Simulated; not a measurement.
# One crystal, many levels of theory: SiSe2 (1T monolayer), part 2 of 2

What gap does each level of theory give for SiSe2 (1T monolayer), and in what time?

Density functionals, hybrids and G0W0, plane waves, PAW. Known limits of the many-body steps: finite bands, screening cutoff and k mesh; no spin-orbit coupling in G0W0; screening cutoff under 40 eV in some runs; crude mesh.

So far. Step 5 (PBE0 on the 6×6×1 mesh): Over mesh and listed points the gap is 1.794 eV, from k = (0.150, 0.000, 0.000) to k = (0.500, 0.000, 0.000). The least direct gap found is 2.473 eV, at k = (0.500, 0.000, 0.000). On the 6×6×1 mesh alone the same run gives 1.809 eV, so that mesh misses an edge of PBE0: 1.809 − 1.794 = +0.015 eV. PBE0 against HSE06: 1.794 − 1.122 = +0.672 eV, with the same mesh, files and cutoff, and both edges at the same k points.

In doubt: masses and optical values from hybrid runs of this build are listed as unsure (step 7), which bears on the screening that GW takes from such a start.

## 7. G0W0@HSE06, 6×6×1 mesh, 277 empty bands, screening to 54 eV, PAW set soft_1 files

This step: G0W0 on HSE06, plane waves, PAW; PAW set soft_1.

input.yaml

```yaml
crystal:
  lattice:
    - [3.5082383166, 0.0, 0.0]
    - [-1.7541191583, 3.0382235047, 0.0]
    - [0.0, 0.0, 28.9]
  atoms:
    - { symbol: Si, position: [0.0, 0.0, 0.5] }
    - { symbol: Se, position: [0.3333333333, 0.6666666667, 0.5496987747] }
    - { symbol: Se, position: [0.6666666667, 0.3333333333, 0.4503012253] }
  periodic: [true, true, false]
kpoints:
  mp_grid: { grid: [6, 6, 1] }
hamiltonian:
  xc: hse06
  pseudopotentials: { kind: paw, paw: { folder: soft_1 } }
scf:
  occupations: { method: fixed }
gw:
  n_empty_bands: 277
  ecut_chi: 54.0
  qp_bands: [v2, c2]
  qp_kpoints: band_edges
  screening: { model: contour_deformation }
```

The run is started by

```sh
$ dft run input.yaml --threads 4 --pin off --max-ram 17510MiB --backend cpu --events-out ev --progress --plain --runs-dir out
```

Numbers of over 12 decimals in the logs are rounded to 6 here.

Log:

```text
[...]
Crystal: 3 atoms, lattice volume = 308.040 Å³
Basis set: ecut = 420 eV, 5971 PW (Γ)
Bands: 22, of which v1, the nominal top of the filled ones, is band 18 counted from 1 (17 counted from 0)
Symmetry: 12 space group operations
[...]
k-points: 7 of 36
[...]
SCF iter   6: F=-11574.967459 eV  HF=-11574.967457 eV  |F-HF|=2.41e-6  |Δ(HF+E_count)|=   8.88e-7  Δρ=6.94e-5  dr2=7.01e-6  ethr=2.96e-7  ⟨swp⟩=3.1  Hψ=393  notcnv=0
[...]
1    19     -2.6599    -9.9267    -3.2656   -13.8648  0.7797    -1.9792    -1.9874  root
     1    20     -1.1686    -6.9174    -3.1786   -10.5857  0.8096    -0.6755    -0.6789  root
[...]
6    17     -7.5187   -16.9396     1.9037   -14.8927  0.7643    -7.6626    -7.6621  root
     6    18     -7.5187   -16.9396     1.9037   -14.8927  0.7643    -7.6626    -7.6621  root
     6    19     -3.3643    -9.4327    -3.0320   -13.1032  0.7843    -2.7181    -2.7258  root
     6    20      0.2917    -7.1253    -3.6792   -11.3004  0.7886     0.7943     0.7875  root
[key lines of the parts left out:]
Free energy (F): -11578.414254 eV
Fermi energy:    -6.184178 eV
```

It took 4.5 min on 4 threads of Arm Neoverse V1, shared host; peak memory 3.7 GiB.

Numbers from this step:

```yaml
bands_summed: 295
plane_waves_in_the_screening_matrix: 275
g0w0_gap_over_the_corrected_points: 1.805 eV
k_of_the_valence_top: 0, 0.1667, 0
k_of_the_conduction_bottom: 0, -0.5, 0
starting_gap_on_the_mesh: 1.135 eV
z_at_the_valence_top: 0.7817
z_at_the_conduction_bottom: 0.7939
least_direct_g0w0_gap_over_the_corrected_points: 2.482 eV
```

Over 5 of 7 irreducible mesh points the G0W0 gap is 1.805 eV, from k = (0.000, 0.167, 0.000) to k = (0.000, -0.500, 0.000). The HSE06 gap of this run on the mesh is 1.135 eV. The two states that bound the G0W0 gap lie that far apart at the start, so the correction of the gap is 1.805 − 1.135 = +0.670 eV. G0W0@HSE06 against G0W0@PBE with 295 bands (a further run, in the table below): 1.805 − 1.411 = +0.394 eV, with the same mesh, files and cutoffs, and both edges at the same k points.

## 8. The ladder

Each gap is the least one over the points named; times are wall times on shared hosts, not benchmarks. A G0W0 time includes the run's own self-consistent start. Runs with listed points see these and the mesh alone, so an edge that moves elsewhere is missed. Rows marked * are further runs, not shown as steps, whose inputs differ from the G0W0 step on the same start in the columns given; solver thresholds can differ too. Symmetry makes (0.500, 0.000, 0.000) and (0.000, -0.500, 0.000) one point.

| level | mesh | files, cutoff | bands summed, screening | points | gap (eV) | valence top | conduction bottom | least direct gap (eV) | time |
| --- | --- | --- | --- | --- | --- | --- | --- | --- | --- |
| PBE | 6×6×1 | soft_1 PAW, 420 eV | - | mesh and path | 0.478 | (0.150, 0.000, 0.000) | (0.500, 0.000, 0.000) | 1.087 | 2.6 s |
| PBE+SOC | 9×9×1 | soft_1 PAW, 420 eV | - | mesh and path | 0.484 | (0.150, 0.000, 0.000) | (0.500, 0.000, 0.000) | 1.076 | 33 s |
| HSE06 | 6×6×1 | soft_1 PAW, 420 eV | - | mesh and listed points | 1.122 | (0.150, 0.000, 0.000) | (0.500, 0.000, 0.000) | 1.783 | 54 s |
| PBE0 | 6×6×1 | soft_1 PAW, 420 eV | - | mesh and listed points | 1.794 | (0.150, 0.000, 0.000) | (0.500, 0.000, 0.000) | 2.473 | 52 s |
| G0W0@PBE* | 6×6×1 | soft_1 PAW, 420 eV | 116, 27 eV | 5 of 7 irreducible mesh points | 1.304 | (0.000, 0.167, 0.000) | (0.000, -0.500, 0.000) | 1.983 | 17 s |
| G0W0@PBE* | 6×6×1 | soft_1 PAW, 420 eV | 295, 54 eV | 5 of 7 irreducible mesh points | 1.411 | (0.000, 0.167, 0.000) | (0.000, -0.500, 0.000) | 2.063 | 61 s |
| G0W0@PBE | 6×6×1 | soft_1 PAW, 420 eV | 615, 90 eV | 5 of 7 irreducible mesh points | 1.526 | (0.000, 0.167, 0.000) | (0.000, -0.500, 0.000) | 2.153 | 4.6 min |
| G0W0@PBE* | 6×6×1 | soft_1 PAW, 420 eV | 1115, 135 eV | 5 of 7 irreducible mesh points | 1.594 | (0.000, 0.167, 0.000) | (0.000, -0.500, 0.000) | 2.205 | 17 min |
| G0W0@PBE* | 9×9×1 | soft_1 PAW, 420 eV | 295, 54 eV | 10 of 12 irreducible mesh points | 1.550 | (0.000, 0.111, 0.000) | (0.000, 0.444, 0.000) | 2.182 | 3.4 min |
| G0W0@PBE* | 3×3×1 | soft_1 PAW, 420 eV | 295, 54 eV | 2 of 3 irreducible mesh points | 2.076 | Γ | (0.000, 0.333, 0.000) | 2.142 | 15 s |
| G0W0@HSE06 | 6×6×1 | soft_1 PAW, 420 eV | 295, 54 eV | 5 of 7 irreducible mesh points | 1.805 | (0.000, 0.167, 0.000) | (0.000, -0.500, 0.000) | 2.482 | 4.5 min |

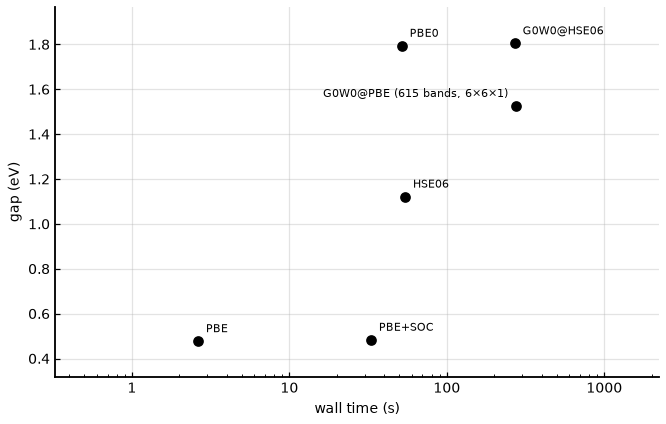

Gap against wall time for the runs shown as steps.

## 9. Summary of results

* PBE, over mesh and path: 0.478 eV
* PBE+SOC, over mesh and path: 0.484 eV
* HSE06, over mesh and listed points: 1.122 eV
* PBE0, over mesh and listed points: 1.794 eV
* G0W0@PBE (615 bands, 6×6×1), over 5 of 7 irreducible mesh points: 1.526 eV
* G0W0@HSE06, over 5 of 7 irreducible mesh points: 1.805 eV
* known limits: finite bands, screening cutoff and k mesh; no spin-orbit coupling in G0W0; screening cutoff under 40 eV in some runs; crude mesh

The rows run from 0.478 eV (PBE) to 2.076 eV (G0W0@PBE (295 bands, 3×3×1)). They differ in mesh, bands and screening cutoff of G0W0 and the points over which the gap was sought as well as in level, so only pairs that share these are like for like. HSE06 against PBE: 1.122 − 0.478 = +0.644 eV, with the same mesh, files and cutoff, and both edges at the same k points. PBE0 against HSE06: 1.794 − 1.122 = +0.672 eV, with the same mesh, files and cutoff, and both edges at the same k points. G0W0@HSE06 against G0W0@PBE with 295 bands: 1.805 − 1.411 = +0.394 eV, with the same mesh, files and cutoffs, and both edges at the same k points. G0W0@PBE (615 bands, 6×6×1) moves the gap of its own start on the mesh by 1.526 − 0.490 = +1.036 eV, between the same two levels. Over mesh and path, PBE puts the valence top at k = (0.150, 0.000, 0.000), where no G0W0 correction was computed. The G0W0 gap over the whole zone is therefore not known from this run; at its settings it can only be equal to or under the 1.526 eV found, and no correction is carried over from another point. For the start itself the gap is 0.478 eV over mesh and path and 0.490 eV on the mesh of the G0W0 run. G0W0@HSE06 moves the gap of its own start on the mesh by 1.805 − 1.135 = +0.670 eV, between the same two levels. Over mesh and listed points, HSE06 puts the valence top at k = (0.150, 0.000, 0.000), where no G0W0 correction was computed. The G0W0 gap over the whole zone is therefore not known from this run; at its settings it can only be equal to or under the 1.805 eV found, and no correction is carried over from another point. For the start itself the gap is 1.122 eV over mesh and listed points and 1.135 eV on the mesh of the G0W0 run. What spin-orbit coupling does to the G0W0 levels was not computed, so no sum with the G0W0 gap is formed. For G0W0@PBE: from 116 bands and 27 eV to 1115 bands and 135 eV the gap moves by 1.594 − 1.304 = +0.290 eV (rung by rung 1.304, 1.411, 1.526, 1.594 eV); bands and screening cutoff rise together, so their parts are not told apart. A line in one over the bands through the two highest rungs gives 1.594 + (1.594 − 1.526) × 615 / (1115 − 615) = 1.678 eV, and through the pair below 1.526 + (1.526 − 1.411) × 295 / (615 − 295) = 1.632 eV. The two differ by 0.046 eV, not under the 0.030 eV asked, so the law does not hold well over these rungs and the limit is not known. The other G0W0 rows are shown at one basis each (295 bands), so their distance from the limit is not known here. With the 9×9×1 mesh in place of the 6×6×1 mesh and all else as in the G0W0@PBE row with 295 bands, the gap differs by 1.550 − 1.411 = +0.139 eV, and that of the start by 0.571 − 0.490 = +0.081 eV; an edge lies at another k point, so this need not be the shift of one pair of states. With the 3×3×1 mesh in place of the 6×6×1 mesh and all else as in the G0W0@PBE row with 295 bands, the gap differs by 2.076 − 1.411 = +0.665 eV, and that of the start by 1.473 − 0.490 = +0.983 eV; an edge lies at another k point, so this need not be the shift of one pair of states. The G0W0 runs are scalar-relativistic. G0W0 is shown with one set of atomic data (soft_1 PAW), so the error from the files is not known here. A screening cutoff under 40 eV is crude: G0W0@PBE with 116 bands at 27 eV. The 3×3×1 mesh is crude for this cell: the images of its supercell lie only 11 Å apart.

[Paths, hosts, dates, memory and timing lines, banners, echoed tables and standing remarks are left out of the program output.]

[Logs are printed without paths, hosts, clocks, repeated set-up lines and the standing remarks that a program may print on its own settings, such as how far it seeks lower states.]

[Runs of the session that timed out or met a known fault of the program may be left out.]

[Cells called generated may have been cut or substituted from an entry of the Crystallography Open Database or the Materials Project.]

[Hosts, paths, dates, database ids (printed as entryN), source tags and the programs' standing remarks are cut or masked in the printed files.]
